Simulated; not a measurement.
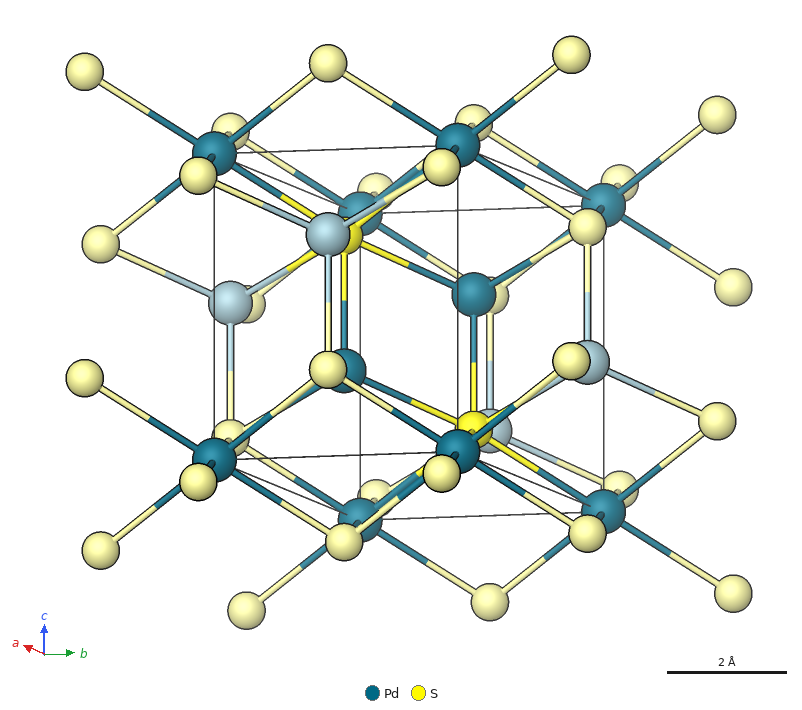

The crystal in a ball-and-stick representation, seen from a general direction. Thin lines show the conventional unit cell, with boundary atoms drawn in all their periodic places. The first bonded neighbours in the surrounding cells are also shown, in fainter colours.

Lattice: a = 4.15 Å, b = 4.15 Å, c = 5.45 Å, α = 90.00°, β = 90.00°, γ = 120.00°.

> What composition does the cell have?

Pd3S2. The cell holds 3 Pd, 2 S, counting shared atoms by their share.

> Space group?

P-3m1 (No. 164), with Pd on 1a, Pd on 2d and S on 2d.

> Coordination numbers?

The bond counts per atom are Pd 4 to 6 (mean 4.7) and S 7. Some metal-metal contacts may not be counted.

The cell started as a textbook structure type filled with these elements (whether it is the usual form wasn't checked). Relaxation method: DFT PBE, scalar-relativistic, plane waves, PAW.

Cost: the PBE cell relaxation behind this (5 atoms in its input) needed 3.4 min of wall time on one thread of Arm Neoverse V1, with a peak memory of 0.57 GiB. The host was shared, and the program was a development build.
